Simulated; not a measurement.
Single-point calculation of ReS

System: ReS (F-43m, 2 atoms in the cell).
Method: DFT PBEsol, scalar-relativistic, plane waves, PAW, spin-polarised.

The structure was built on a prototype by a generator; it need not be a known phase. It belongs to a series of runs on one base structure; here: volume 17.555 Å³/atom. Figures and captions count atoms from 1; the log counts them from 0 in places.

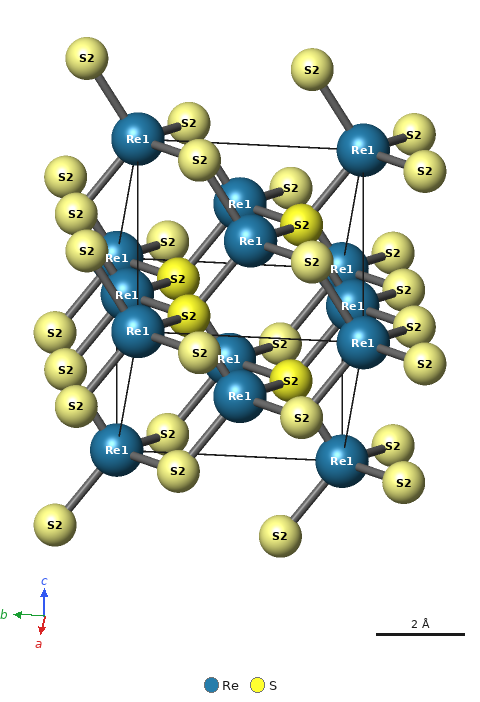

Figure 1. The structure as given in the input (ball-and-stick view of the cell 4 times as large as that of the calculation, set on its symmetry axes, seen at an oblique angle; neighbours outside the cell are drawn fainter; atoms are numbered from 1 in the order of the input). Near neighbours in the crystal (not all of them lie inside the picture): Re has 4 S at 2.25 Å; S has 4 Re at 2.25 Å.

### The input
```yaml
crystal:
  lattice:
    - [0.0, 2.5989409128, 2.5989409128]
    - [2.5989409128, 0.0, 2.5989409128]
    - [2.5989409128, 2.5989409128, 0.0]
  atoms:
    - { symbol: Re, position: [0.0, 0.0, 0.0], spin: 0.12 }
    - { symbol: S, position: [0.25, 0.25, 0.25] }
basis:
  ecutwfc: 420
  ecutrho_ratio: 4
kpoints:
  mp_grid: { grid: [10, 10, 10] }
hamiltonian:
  xc: pbesol
scf:
  occupations: { method: gaussian, width: 0.05 }
output:
  forces: true
  stress: true
  eigenvalues: true
  populations: true
magnetization:
  spin_polarized: true
```

Machine: 4 threads of an Arm (aarch64) CPU, shared host.

### What the program printed
```
Engine: dft, aarch64-unknown-linux-gnu
Pseudopotentials: kind: paw
Pseudopotential: Re, paw, valence charge 15, recommended cutoff 420 eV (normal), Re.paw
Pseudopotential: S, paw, valence charge 6, recommended cutoff 420 eV (normal), S.paw
Functional definition: PBEsol
  exchange = pbesol_x
  correlation = pbesol_c
Crystal: 2 atoms, lattice volume = 35.109 Å³
Basis set: ecut = 420 eV, 701 PW (Γ), exchange–correlation on 50×50×50 points (8 copies of the dense FFT grid, shifted against one another)
Bands: 15, of which v1, the nominal top of the filled ones, is band 11 counted from 1 (10 counted from 0)
Symmetry: 24 space group operations
Space group: F-43m (ITA 216), of the structure as read, at distance tolerance 3.3e-5 Å
Magnetic group: BNS 216.74 (UNI 1576), of the structure as read, at distance tolerance 3.3e-5 Å
k-points: 47 of 1000 (time reversal used)
Non-local potential: Re, projectors of the file, l = 0: 3, l = 1: 2, l = 2: 2, l = 3: 1
Non-local potential: S, projectors of the file, l = 0: 2, l = 1: 2, l = 2: 2
PAW form: soft (Blöchl's): semilocal exchange-correlation on the pseudo side does not see the compensation charge
PAW frozen core: Re, regenerated for the run's functional, and the local potential with it (the file was generated under x = pbe(κ = 0.804, μ = 0.2195149727645171), c = pbe(β = 0.06672455060314922))
PAW frozen core: S, regenerated for the run's functional, and the local potential with it (the file was generated under x = pbe(κ = 0.804, μ = 0.2195149727645171), c = pbe(β = 0.06672455060314922))
PAW one-centre angular grid: Re, 590 points (default); XC on 64 Gauss nodes
PAW one-centre angular grid: S, 110 points (default); XC on 64 Gauss nodes
Initial density: superposition of atomic densities (chi_scale 0.1, normalization cell)
Starting moments: Σ|m| = 0.12 μB on 1 of 2 sites
Initial wavefunctions: pseudopotential atomic-orbital guess
Functional: x = pbesol(κ = 0.804, μ = 0.12345679012345678), c = pbesol(β = 0.046)
iter 1 solved again at ethr=2.81e-3 eV; its pass at ethr=3.10e-3 eV (dr2=5.90e-1 eV) is discarded
SCF iter   1: F=—  HF=-11621.305887 eV  |F-HF|=—  |Δ(HF+E_count)|=         —  Δρ=2.74e-2 (↑2.74e-2 ↓2.65e-2)  dr2=5.93e-1  dr2_m=8.31e-4  M=0.064 μB ∫|m|=0.065 μB  β_m=0.30  ethr=2.81e-3  ⟨swp⟩=1.0  Hψ=10250  notcnv=0
Mixer restart at iter 1: flushing history
preconditioner: auto → Kerker (q_TF=auto, 2.504 Å⁻¹)  [metal: Δε(μ)=0.010 eV  Ē_g=9.969 eV  σ=0.050 eV  W_gap=0.11  n_scr=14 (ndim 8)  ℏωp=22.6 eV  f_vac=0.000  D(μ)=3.34/eV (n_scr^D=50)]
spin=Collinear: Kerker preconditioning applied to the charge; magnetization (m = ρ↑ − ρ↓) channel mixes plain (no charge-response kernel on spin).
SCF iter   2: F=—  HF=-11621.342444 eV  |F-HF|=—  |Δ(HF+E_count)|=   3.66e-2  Δρ=2.04e-2 (↑2.04e-2 ↓1.98e-2)  dr2=3.16e-1  dr2_m=2.31e-4  M=0.084 μB ∫|m|=0.084 μB  β_m=0.65  ethr=2.81e-3  ⟨swp⟩=1.0  Hψ=1410  notcnv=0
SCF iter   3: F=—  HF=-11621.565316 eV  |F-HF|=—  |Δ(HF+E_count)|=   2.23e-1  Δρ=4.81e-3 (↑4.66e-3 ↓4.81e-3)  dr2=4.12e-2  dr2_m=3.46e-5  M=0.093 μB ∫|m|=0.094 μB  β_m=0.82  ethr=1.51e-3  ⟨swp⟩=2.0  Hψ=1825  notcnv=0
SCF iter   4: F=—  HF=-11621.557410 eV  |F-HF|=—  |Δ(HF+E_count)|=   7.91e-3  Δρ=1.30e-3 (↑1.30e-3 ↓1.27e-3)  dr2=2.49e-3  dr2_m=5.03e-6  M=0.084 μB ∫|m|=0.085 μB  β_m=0.91  ethr=1.96e-4  ⟨swp⟩=2.2  Hψ=2520  notcnv=0
SCF iter   5: F=—  HF=-11621.560931 eV  |F-HF|=—  |Δ(HF+E_count)|=   3.52e-3  Δρ=4.35e-4 (↑4.33e-4 ↓4.35e-4)  dr2=2.88e-4  dr2_m=8.07e-7  M=0.089 μB ∫|m|=0.090 μB  β_m=0.96  ethr=1.18e-5  ⟨swp⟩=2.1  Hψ=2741  notcnv=0
SCF iter   6: F=—  HF=-11621.561061 eV  |F-HF|=—  |Δ(HF+E_count)|=   1.31e-4  Δρ=1.14e-4 (↑9.44e-5 ↓1.14e-4)  dr2=2.20e-5  dr2_m=1.17e-7  M=0.089 μB ∫|m|=0.090 μB  β_m=0.98  ethr=1.37e-6  ⟨swp⟩=2.0  Hψ=2018  notcnv=0
SCF iter   7: F=—  HF=-11621.561079 eV  |F-HF|=—  |Δ(HF+E_count)|=   1.74e-5  Δρ=3.59e-5 (↑2.05e-5 ↓3.59e-5)  dr2=1.34e-6  dr2_m=6.86e-8  M=0.089 μB ∫|m|=0.090 μB  β_m=0.99  ethr=1.05e-7  ⟨swp⟩=2.0  Hψ=1931  notcnv=0
SCF iter   8: F=—  HF=-11621.561079 eV  |F-HF|=—  |Δ(HF+E_count)|=   6.96e-7  Δρ=1.56e-5 (↑1.56e-5 ↓1.22e-5)  dr2=5.00e-8  dr2_m=5.51e-8  M=0.088 μB ∫|m|=0.089 μB  β_m=0.99  ethr=6.38e-9  ⟨swp⟩=2.0  Hψ=1996  notcnv=0
SCF iter   9: F=—  HF=-11621.561079 eV  |F-HF|=—  |Δ(HF+E_count)|=   5.72e-8  Δρ=9.75e-6 (↑9.65e-6 ↓9.75e-6)  dr2=1.45e-9  dr2_m=2.98e-8  M=0.087 μB ∫|m|=0.088 μB  β_m=1.00  ethr=2.38e-10  ⟨swp⟩=2.2  Hψ=2320  notcnv=0
SCF iter  10: F=—  HF=-11621.561079 eV  |F-HF|=—  |Δ(HF+E_count)|=   3.55e-8  Δρ=6.21e-6 (↑6.21e-6 ↓5.88e-6)  dr2=3.16e-9  dr2_m=1.12e-8  M=0.086 μB ∫|m|=0.087 μB  β_m=1.00  ethr=6.91e-12  ⟨swp⟩=3.1  Hψ=2928  notcnv=0
SCF iter  11: F=—  HF=-11621.561079 eV  |F-HF|=—  |Δ(HF+E_count)|=   1.92e-8  Δρ=1.53e-6 (↑1.02e-6 ↓1.53e-6)  dr2=2.08e-9  dr2_m=1.34e-10  M=0.085 μB ∫|m|=0.086 μB  β_m=1.00  ethr=6.91e-12  ⟨swp⟩=3.6  Hψ=3289  notcnv=0
SCF iter  12: F=-11621.561079 eV  HF=-11621.561079 eV  |F-HF|=3.09e-11  |Δ(HF+E_count)|=  8.84e-10  Δρ=2.14e-7 (↑2.14e-7 ↓1.97e-7)  dr2=6.04e-11  dr2_m=1.28e-13  M=0.085 μB ∫|m|=0.086 μB  ethr=6.91e-12  ⟨swp⟩=2.5  Hψ=4555  notcnv=0
SCF 1 converged in 12 iterations: F = -11621.561079 eV  dr2 = 6.04e-11
  greatest PAW one-centre occupation: 0.999 electrons in one spin orbital (limit 2), on the Re atom at site 0 (counted from 0), in its partial waves of l = 0
```

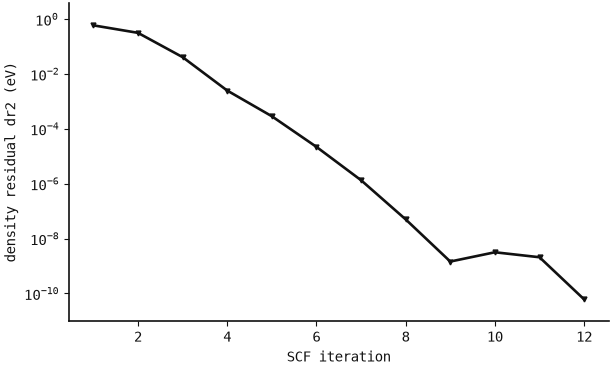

Figure 2. Convergence of the self-consistent field: density residual dr2 against the SCF iteration. The residual comes down, with one marked jump up, by a factor of about 2, at step 10.

```
SCF converged after 12 iterations
Magnetization: 0.0849 μB (10.5425 up, 10.4575 down)
Absolute magnetization: 0.0857 μB (∫|ρ↑−ρ↓|, with the PAW one-centre terms)
Spin contamination: 0.0000 ħ² per cell (⟨S²⟩ above its minimum at these occupations)
Per-site moments (μB) at R_I (Å): [(0.04620834881831638, 0.9284339020355509), (0.0032558638188171334, 0.9284339020355509)]
Free energy (F): -11621.561079 eV
Harris-Foulkes:  -11621.561079 eV  (|F-HF|=3.09e-11)
Internal energy: -11621.557259 eV  (E = F + TS)
E sigma→0 (E₀):  -11621.559169 eV
Entropy (-TS):   -0.003820 eV (-1.910 meV/atom)
Fermi energy:    13.918341 eV
--- Per-component energies (eV) ---
  E_band       = -188.404056
  E_kinetic    = 653.557679
  E_local      = -1391.966552  (includes V_loc(G=0)·N_el)
  E_nonlocal   = 82.134967
  E_hartree    = 505.490458
  E_xc         = -497.162599
  E_vxc        = -391.425843  (∫ρ·V_xc dr)
  E_paw        = -9116.429706  (= ΣΔE_a)
  E_vpaw       = -151.685375  (= ΣTr[D̂ρ^β])
  E_aug_tail   = -0.000067  (compensation charges beyond the density's cutoff)
  E_ewald      = -1857.476650
  E_core_change = 0.295211  (= ΣΔE_core)
  E_smearing   = -0.003820  (= −TS)
  E_closure    = -0.000000  (closes the sum)
  Σ components = -11621.561079   (vs F -11621.561079, Δ=0.00e0)
--- Forces (eV/Å), atoms counted from 1 ---
  atom   1  Re    -0.00000000     0.00000000     0.00000000
  atom   2  S     -0.00000000     0.00000000     0.00000000
  max |Σ_I F_I| component: 2.68e-16 eV/Å
--- Stress (GPa, compression-positive) ---
       -1.616196       0.000000       0.000000
        0.000000      -1.616196      -0.000000
        0.000000      -0.000000      -1.616196
  P = ⅓ Tr σ = -1.6162 GPa (-16.162 kbar)
--- Band table (eV; the first three rows and the last of 94) ---
  k-point 0 ↑: bands = ["-65.6382", "-27.6368", "-27.6368", "-27.6368", "-1.9619", "7.5819", "7.5819", "7.5819", "12.7039", "12.7039", "15.1279", "18.7748", "18.7748", "18.7748", "22.1436"]
  k-point 1 ↑: bands = ["-65.6380", "-27.6443", "-27.6379", "-27.6379", "-1.8610", "7.4385", "7.6420", "7.6420", "12.6484", "12.6484", "15.5330", "18.3246", "18.7921", "18.7921", "21.4947"]
  k-point 2 ↑: bands = ["-65.6375", "-27.6641", "-27.6408", "-27.6408", "-1.5909", "7.1477", "7.7912", "7.7912", "12.5844", "12.5844", "16.2171", "17.3877", "18.5251", "18.5251", "20.5546"]
  k-point 46 ↓: bands = ["-65.6066", "-27.6650", "-27.6409", "-27.6282", "-0.4490", "7.0022", "7.9080", "9.1978", "11.2602", "12.5108", "13.8921", "15.0871", "16.5409", "21.7068", "22.0270"]
--- Löwdin populations: 2 sites ---
  site symbol       q [e]    m [muB]
     0     Re     14.9237     0.0749
     1      S      5.7516     0.0050
  spilling = 0.015464 (of n_electrons = 21.000000)
```

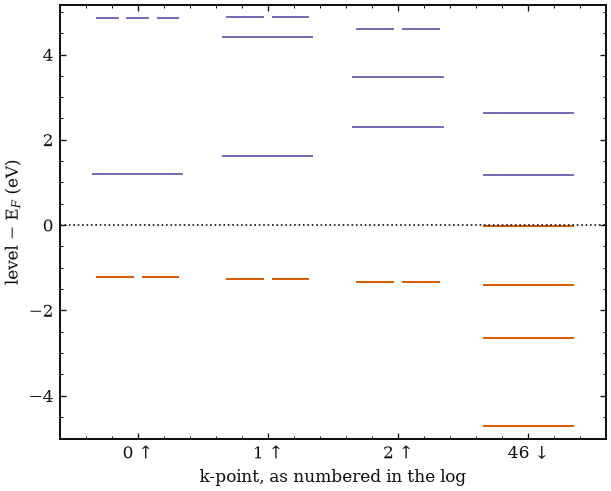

Figure 3. Kohn–Sham levels near the Fermi level (dotted) at the few k-points that the log prints; levels within 0.02 eV of each other stand side by side. The system is metallic on the full mesh.

### Key numbers

- outcome: converged
- space group (tolerance 0.01 Å): F-43m (216)
- electrons treated: 21
- free energy: −11621.5611 eV
- Fermi energy: 13.918 eV
- gap on the k-point mesh: none (metallic)
- net moment of the cell: 0.08 μB
- integrated absolute moment: 0.09 μB
- pressure: −1.62 GPa
- largest force (length of the vector): under 0.001 eV/Å
- wall time: 4.2 s (CPU time 15 s)
- peak memory: 0.36 GiB

### Remarks

Spin–orbit coupling is left out, which matters for Re.
